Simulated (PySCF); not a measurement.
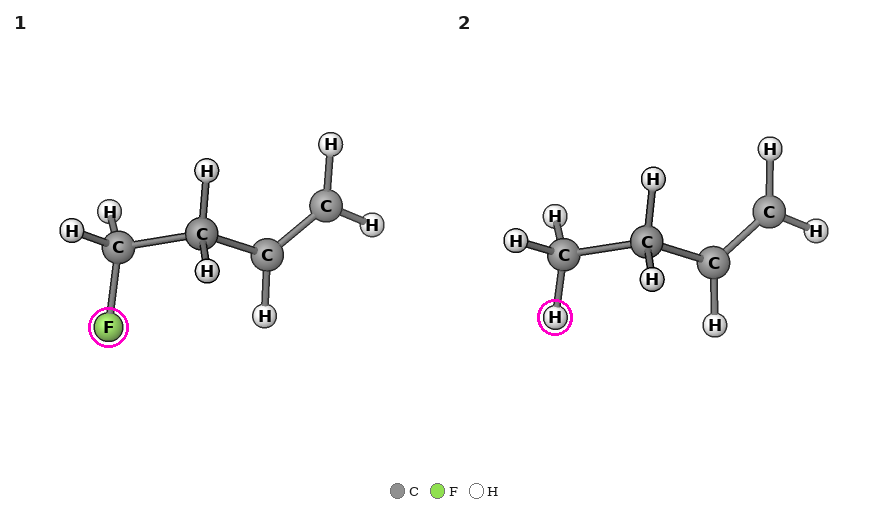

2 molecules with one skeleton, seen from the same side and at one scale; the atom that differs is circled. Each species is neutral and a spin singlet. Computed geometries: PBE0-D3(BJ)/def2-SVP optimisations, one conformation each. Properties computed with PySCF 2.14.0.

One atom differs, called X below: F in panel 1, H in panel 2. Their formulas are C4H7F (`C=CCCF`), C4H8 (`C=CCC`).

In which is the length of X–C larger (PBE0-D3(BJ)/def2-SVP)?

Answer. In panel 1 (X = F).

In which is the dipole moment larger (CAM-B3LYP/def2-SVPD)?

Answer. In panel 1 (X = F).

Give the values. With PBE0-D3(BJ)/def2-SVP: length of X–C (Å), angle C–C–X (°). With CAM-B3LYP/def2-SVPD: dipole moment (D), HOMO energy (Kohn–Sham orbital) (eV), HOMO–LUMO gap (eV), mean static polarisability (bohr³), lowest vertical singlet excitation (eV).

| quantity | 1 (F) | 2 (H) | 2 − 1 |
| --- | --- | --- | --- |
| length of X–C (Å) | 1.375 | 1.102 | −0.273 |
| angle C–C–X (°) | 110.1 | 111.3 | +1.2 |
| dipole moment (D) | 1.78 | 0.40 | −1.38 |
| HOMO energy (Kohn–Sham orbital) (eV) | −8.95 | −8.74 | +0.21 |
| HOMO–LUMO gap (eV) | 10.07 | 10.07 | 0.00 |
| mean static polarisability (bohr³) | 52.0 | 52.0 | 0.0 |
| lowest vertical singlet excitation (eV) | 7.35 | 7.29 | −0.06 |

Wall time of the runs with 12 atoms in the input: PBE0-D3(BJ)/def2-SVP geometry optimisation (2 runs), 12 to 23 s each; TDDFT CAM-B3LYP/def2-SVPD (2 runs), 22 to 24 s each. They ran on one thread of Arm Neoverse V1 (where recorded). Each time covers all that its run computed. Some hosts were shared with other jobs.
